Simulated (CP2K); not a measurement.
# C2H4S (thiirane): GFN1-xTB

What is the vertical singlet–triplet gap of C2H4S (thiirane) at GFN1-xTB? 

Program for the calculation: CP2K 2026.2.

1 further run of the same task is left out (set aside as unsound or not needed).

## 1. The structure to begin with

The species is C2H4S (7 atoms), meant as a singlet with charge 0. SMILES: `C1CS1`. The coordinates come from a PBE0-D4/def2-TZVP relaxation.

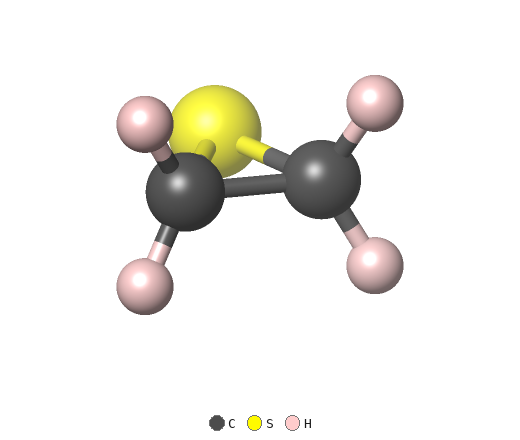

Viewed from a chosen angle; carbon dark grey, sulfur yellow, hydrogen pink.

## 2. A single-point energy at GFN1-xTB

Contents of gas.inp:

```
&GLOBAL
  PROJECT_NAME gas
  RUN_TYPE ENERGY
  PRINT_LEVEL MEDIUM
&END GLOBAL
&FORCE_EVAL
  METHOD Quickstep
  &DFT
    CHARGE 0
    MULTIPLICITY 1
    &QS
      METHOD XTB
      EPS_DEFAULT 1.0E-10
      &XTB
        GFN_TYPE 1
        CHECK_ATOMIC_CHARGES F
      &END XTB
    &END QS
    &POISSON
      PERIODIC NONE
      POISSON_SOLVER ANALYTIC
    &END POISSON
    &SCF
      SCF_GUESS ATOMIC
      EPS_SCF 1.0E-06
      MAX_SCF 30
      &OT ON
        MINIMIZER DIIS
        PRECONDITIONER FULL_ALL
      &END OT
      &OUTER_SCF
        EPS_SCF 1.0E-06
        MAX_SCF 8
      &END OUTER_SCF
    &END SCF
    # extra output
    &PRINT
      &MOMENTS
        PERIODIC F
        REFERENCE COM
        MAX_MOMENT 1
      &END MOMENTS
      &MO_CUBES
        NLUMO 3
        NHOMO -1
        WRITE_CUBE F
      &END MO_CUBES
      &HIRSHFELD OFF
      &END HIRSHFELD
    &END PRINT
  &END DFT
  &SUBSYS
    &CELL
      ABC [angstrom] 10.5 10 10.5
      PERIODIC NONE
    &END CELL
    &COORD
      UNIT bohr
      C     -0.9746640     0.2333434    -0.9829977
      C      1.1352719    -0.0681813     0.8229190
      S     -1.6971819    -1.7453510     1.6914561
      H     -0.8479957    -0.7340263    -2.7841902
      H     -1.9502918     2.0338177    -1.0342093
      H      1.6162828     1.5241019     2.0184921
      H      2.7185789    -1.2437232     0.2684923
    &END COORD
    &TOPOLOGY
      &CENTER_COORDINATES
      &END CENTER_COORDINATES
    &END TOPOLOGY
  &END SUBSYS
&END FORCE_EVAL
```

Launch:

```bash
OMP_NUM_THREADS=1 cp2k.psmp -i gas.inp > gas.out 2>&1
```

The program printed:

```text
CP2K| version string:                                       CP2K version 2026.2
 CP2K| Input file name                                                   gas.inp

 GLOBAL| Basis set file name                                           BASIS_SET
 GLOBAL| Potential file name                                           POTENTIAL
 GLOBAL| Coordinate file name                                      __STD_INPUT__
 GLOBAL| Method name                                                        CP2K
 GLOBAL| Project name                                                        gas
 GLOBAL| Run type                                                         ENERGY
 GLOBAL| FFT library                                                       FFTW3
 GLOBAL| Diagonalization library                                       ScaLAPACK
 GLOBAL| Global print level                                               MEDIUM
 GLOBAL| Total number of message passing processes                             1
 GLOBAL| Number of threads for this process                                    1
 GLOBAL| CPU model name                                                  UNKNOWN

 CELL| Volume [angstrom^3]:                                          1102.500000
 CELL| Vector a [angstrom]:      10.500     0.000     0.000   |a| =    10.500000
 CELL| Vector b [angstrom]:       0.000    10.000     0.000   |b| =    10.000000
 CELL| Vector c [angstrom]:       0.000     0.000    10.500   |c| =    10.500000
 CELL| Angle (b,c), alpha [degree]:                                    90.000000
 CELL| Angle (a,c), beta  [degree]:                                    90.000000
 CELL| Angle (a,b), gamma [degree]:                                    90.000000
 CELL| Numerically orthorhombic:                                             YES
 CELL| Periodicity                                                          NONE

 GENERATE|  Preliminary Number of Bonds generated:                             0
 GENERATE|  Achieved consistency in connectivity generation.

 xTB| Parameter file                                             xTB1_parameters
 xTB| Basis expansion STO-NG                                                   6
 xTB| Basis expansion STO-NG for Hydrogen                                      4
 xTB| Repulsive pair potential accuracy                               0.1000E-09
 xTB| Repulsive enhancement factor                                      0.000000
 xTB| Halogen interaction potential                                            T
 xTB| Halogen interaction potential cutoff radius                         20.000
 xTB| Nonbonded interactions                                                   F
 xTB| vdW potential type:                                              DFTD3(BJ)
 xTB| D3 Dispersion: Parameter                                         dftd3.dat
 xTB| Huckel constants ks kp kd                        1.850     2.250     2.000
 xTB| Huckel constants ksp k2sh                                  2.080     2.850
 xTB| Mataga-Nishimoto exponent                                            2.000
 xTB| Repulsion potential exponent                                         1.500
 xTB| Coordination number scaling kcn(s) kcn(p) kc     0.006    -0.003    -0.005
 xTB| Electronegativity scaling                                           -0.007
 xTB| Halogen potential scaling kxr kx2                          1.300     0.440
 xTB| SCC mixer:                                                       AUTO
 xTB| tblite accuracy:                                                 1.000E+00
 xTB| tblite SCC mixer damping:                                            0.400
 xTB| tblite SCC mixer iterations:                                           250
 xTB| tblite SCC mixer memory:                                               250
 xTB| tblite SCC mixer solver:                                         GVD
 xTB| tblite SCC mixer omega0:                                         1.000E-02
 xTB| tblite SCC mixer min weight:                                     1.000E+00
 xTB| tblite SCC mixer max weight:                                     1.000E+05
 xTB| tblite SCC mixer weight factor:                                  1.000E-02

 vdW POTENTIAL|                                                   Pair Potential
 vdW POTENTIAL|          DFT-D3 (Version 3.1)
 vdW POTENTIAL|          Potential Form: S. Grimme et al, JCP 132: 154104 (2010)
 vdW POTENTIAL|          BJ Damping: S. Grimme et al, JCC 32: 1456 (2011)
 vdW POTENTIAL|          Cutoff Radius [Bohr]:                             15.00
 vdW POTENTIAL|          s6 Scaling Factor:                               1.0000
 vdW POTENTIAL|          a1 Damping Factor:                               0.6300
 vdW POTENTIAL|          s8 Scaling Factor:                               2.4000
 vdW POTENTIAL|          a2 Damping Factor:                               5.0000
 vdW POTENTIAL|          Cutoff for CN calculation:                   0.1000E-05

 ATOMIC KIND INFORMATION

  1. Atomic kind: C                                     Number of atoms:       2

     Orbital Basis Set                                             Carbon_STO-6G

       Number of orbital shell sets:                                           2
       Number of orbital shells:                                               2
       Number of primitive Cartesian functions:                               12
       Number of Cartesian basis functions:                                    4
       Number of spherical basis functions:                                    4
       Norm type:                                                              2

     AE Potential information for                                         Carbon
       Gaussian exponent of the core charge distribution:               3.373250
       Electronic configuration (s p d ...):                       2   2   0   0

  2. Atomic kind: S                                     Number of atoms:       1

     Orbital Basis Set                                             Sulfur_STO-6G

       Number of orbital shell sets:                                           3
       Number of orbital shells:                                               3
       Number of primitive Cartesian functions:                               18
       Number of Cartesian basis functions:                                   10
       Number of spherical basis functions:                                    9
       Norm type:                                                              2

     AE Potential information for                                         Sulfur
       Gaussian exponent of the core charge distribution:               1.922338
       Electronic configuration (s p d ...):                       2   4   0   0

  3. Atomic kind: H                                     Number of atoms:       4

     Orbital Basis Set                                           Hydrogen_STO-4G

       Number of orbital shell sets:                                           2
       Number of orbital shells:                                               2
       Number of primitive Cartesian functions:                               16
       Number of Cartesian basis functions:                                    2
       Number of spherical basis functions:                                    2
       Norm type:                                                              2

     AE Potential information for                                       Hydrogen
       Gaussian exponent of the core charge distribution:              12.500000
       Electronic configuration (s p d ...):                       1   0   0   0

 MOLECULE KIND INFORMATION

 All atoms are their own molecule, skipping detailed information

 TOTAL NUMBERS AND MAXIMUM NUMBERS

  Total number of            - Atomic kinds:                                   3
                             - Atoms:                                          7
                             - Shell sets:                                    15
                             - Shells:                                        15
                             - Primitive Cartesian functions:                106
                             - Cartesian basis functions:                     26
                             - Spherical basis functions:                     25

  Maximum angular momentum of the orbital basis functions:                     2

 MODULE QUICKSTEP: ATOMIC COORDINATES IN ANGSTROM

   Atom Kind Element         X             Y             Z       Z(eff)     Mass
      1    1 C     6      4.530950      5.047155      4.932415   4.0000  12.0107
      2    1 C     6      5.647480      4.887595      5.888065   4.0000  12.0107
      3    2 S    16      4.148610      4.000075      6.347675   6.0000  32.0650
      4    3 H     1      4.597980      4.535245      3.979265   1.0000   1.0079
      5    3 H     1      4.014670      5.999925      4.905315   1.0000   1.0079
      6    3 H     1      5.902020      5.730195      6.520735   1.0000   1.0079
      7    3 H     1      6.485330      4.265525      5.594675   1.0000   1.0079

 SCF PARAMETERS         Density guess:                                    ATOMIC
                        --------------------------------------------------------
                        max_scf:                                              30
                        max_scf_history:                                       0
                        max_diis:                                              4
                        --------------------------------------------------------
                        eps_scf:                                        1.00E-06
                        eps_scf_history:                                0.00E+00
                        eps_diis:                                       0.00E+00
                        eps_eigval:                                     1.00E-05
                        --------------------------------------------------------
                        level_shift [a.u.]:                             0.000000
                        --------------------------------------------------------
                        Outer loop SCF in use
                        No variables optimised in outer loop
                        eps_scf                                         1.00E-06
                        max_scf                                                8
                        No outer loop optimization
                        step_size                                       5.00E-01

 PW_GRID| Information for grid number                                          1
 PW_GRID| Cutoff [a.u.]                                                      1.0
 PW_GRID| spherical cutoff:                                                   NO
 PW_GRID|   Bounds   1             -4       4                Points:           9
 PW_GRID|   Bounds   2             -4       4                Points:           9
 PW_GRID|   Bounds   3             -4       4                Points:           9
 PW_GRID| Volume element (a.u.^3)   10.21         Volume (a.u.^3)      7440.0389
 PW_GRID| Grid span                                                    FULLSPACE

 POISSON| Solver                                                        ANALYTIC
 POISSON| Periodicity                                                       NONE

 Extrapolation method: initial_guess

 Number of electrons:                                                         18
 Number of occupied orbitals:                                                  9
 Number of molecular orbitals:                                                 9

 Number of orbital functions:                                                 25
 Number of independent orbital functions:                                     25

 SCF WAVEFUNCTION OPTIMIZATION

  ----------------------------------- OT ---------------------------------------
  Minimizer      : DIIS                : direct inversion
                                         in the iterative subspace
                                         using   7 DIIS vectors
                                         safer DIIS on
  Preconditioner : FULL_ALL            : diagonalization, state selective
  Precond_solver : DEFAULT
  stepsize       :    0.15000000                  energy_gap     :    0.08000000
  eps_taylor     :   0.10000E-15                  max_taylor     :             4
  ----------------------------------- OT ---------------------------------------

  Step     Update method      Time    Convergence         Total energy    Change
  ------------------------------------------------------------------------------
     1 OT DIIS     0.15E+00    0.0     0.05959847       -10.0148670634 -1.00E+01
     2 OT DIIS     0.15E+00    0.0     0.07660942       -10.0075831925  7.28E-03
     3 OT DIIS     0.15E+00    0.0     0.00767602       -10.0452314008 -3.76E-02
     4 OT DIIS     0.15E+00    0.0     0.00269262       -10.0456808701 -4.49E-04
     5 OT DIIS     0.15E+00    0.0     0.00017566       -10.0457417846 -6.09E-05
     6 OT DIIS     0.15E+00    0.0     0.00001634       -10.0457421145 -3.30E-07
     7 OT DIIS     0.15E+00    0.0     0.00000873       -10.0457421182 -3.78E-09
     8 OT DIIS     0.15E+00    0.0     0.00000133       -10.0457421190 -7.60E-10
     9 OT DIIS     0.15E+00    0.0     0.00000033       -10.0457421190 -1.90E-11

  *** SCF run converged in     9 steps ***

  Core Hamiltonian energy:                                    -10.15188476729091
  Repulsive potential energy:                                   0.10330864018086
  Electronic energy:                                            0.00469932432775
  DFTB3 3rd order energy:                                      -0.00015304149391
  Dispersion energy:                                           -0.00171227474665
  Correction for halogen bonding:                               0.00000000000000

  Total energy:                                               -10.04574211902286

  outer SCF iter =    1 RMS gradient =   0.33E-06 energy =        -10.0457421190
  outer SCF loop converged in   1 iterations or    9 steps

 MULLIKEN POPULATION ANALYSIS

  # Atom   Element   Kind        Atomic population                    Net charge
       1     C          1                 3.988788                      0.011212
       2     C          1                 3.988790                      0.011210
       3     S          2                 6.145223                     -0.145223
       4     H          3                 0.969300                      0.030700
       5     H          3                 0.969300                      0.030700
       6     H          3                 0.969299                      0.030701
       7     H          3                 0.969300                      0.030700
 # Total charge                          18.000000                     -0.000000

 TB_DIPOLE| Dipole type                                             non-periodic
 TB_DIPOLE| Ref. Point [Bohr]       8.68954824       8.43297592      11.14841993
 TB_DIPOLE| Moment [a.u.]           0.29544305       0.30382766      -0.29444750
 TB_DIPOLE| Moment [Debye]          0.75094126       0.77225281      -0.74841083
 TB_DIPOLE| Derivative [a.u.]       0.00000000       0.00000000       0.00000000

 -------------------------------------------------------------------------------
 ----                             MULTIGRID INFO                            ----
 -------------------------------------------------------------------------------
 total grid count     :          2162              cutoff [a.u.]            1.00

 PW_GRID| Information for grid number                                          2
 PW_GRID| Cutoff [a.u.]                                                      1.0
 PW_GRID| spherical cutoff:                                                   NO
 PW_GRID|   Bounds   1             -4       4                Points:           9
 PW_GRID|   Bounds   2             -4       4                Points:           9
 PW_GRID|   Bounds   3             -4       4                Points:           9
 PW_GRID| Volume element (a.u.^3)   10.21         Volume (a.u.^3)      7440.0389
 PW_GRID| Grid span                                                    FULLSPACE

 POISSON| Solver                                                        ANALYTIC
 POISSON| Periodicity                                                       NONE

  Eigenvalues of the occupied subspace spin            1
 ---------------------------------------------
      -0.85307328     -0.65214993     -0.61603920     -0.57171279
      -0.53942702     -0.50351051     -0.47635173     -0.45874867
      -0.38991796
 Fermi Energy [eV] :  -10.610207

 ENERGY| Total FORCE_EVAL ( QS ) energy [hartree]            -10.045742119022862

 MEMORY| Estimated peak process memory [MiB]                                 152

 -------------------------------------------------------------------------------
 ----                             MULTIGRID INFO                            ----
 -------------------------------------------------------------------------------
 total grid count     :          7124              cutoff [a.u.]            1.00

 -------------------------------------------------------------------------------
 -                                                                             -
 -                                T I M I N G                                  -
 -                                                                             -
 -------------------------------------------------------------------------------
 SUBROUTINE                       CALLS  ASD         SELF TIME        TOTAL TIME
                                MAXIMUM       AVERAGE  MAXIMUM  AVERAGE  MAXIMUM
 CP2K                                 1  1.0    0.004    0.004    0.176    0.176
 qs_energies                          1  2.0    0.000    0.000    0.095    0.095
 scf_env_do_scf                       1  3.0    0.000    0.000    0.087    0.087
 scf_env_do_scf_inner_loop            9  4.0    0.001    0.001    0.082    0.082
 qs_scf_new_mos                       9  5.0    0.000    0.000    0.076    0.076
 qs_scf_loop_do_ot                    9  6.0    0.000    0.000    0.076    0.076
 qs_init_subsys                       1  2.0    0.002    0.002    0.076    0.076
 ot_scf_mini                          9  7.0    0.000    0.000    0.073    0.073
 dbcsr_multiply_generic             264 10.2    0.004    0.004    0.070    0.070
 qs_dispersion_pairpot_init           1  3.0    0.068    0.068    0.068    0.068
 ot_mini                              9  8.0    0.000    0.000    0.053    0.053
 qs_ot_get_derivative                 9  9.0    0.000    0.000    0.044    0.044
 qs_ot_get_derivative_taylor          8 10.0    0.000    0.000    0.033    0.033
 make_m2s                           528 11.2    0.002    0.002    0.029    0.029
 multiply_cannon                    264 11.2    0.012    0.012    0.020    0.020
 -------------------------------------------------------------------------------

 -------------------------------------------------------------------------------
```

Run time: 0.42 s. Hardware: 1 thread of Arm Neoverse V1, shared host.

(Continued in part 2 of 2.)
